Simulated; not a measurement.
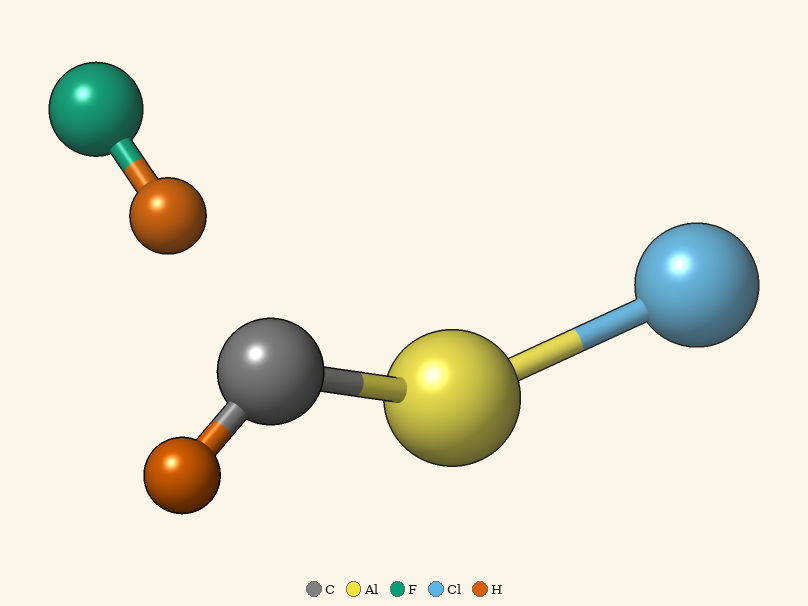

The species has charge −1 and is a spin singlet. The computed structure is the end point of a PBE0-D4/def2-TZVPD optimisation. No frequency run is at hand to confirm it as a minimum. Method: RHF-CCSD(T), frozen core/def2-TZVPPD.

**Estimate the T1 diagnostic.**

0.030.

Timing: a run of the CCSD(T)/def2-TZVPPD calculation behind this (6 atoms in its input) needed 1.8 min on 2 threads of Arm Neoverse V2. The host was shared, and the program was a development build.
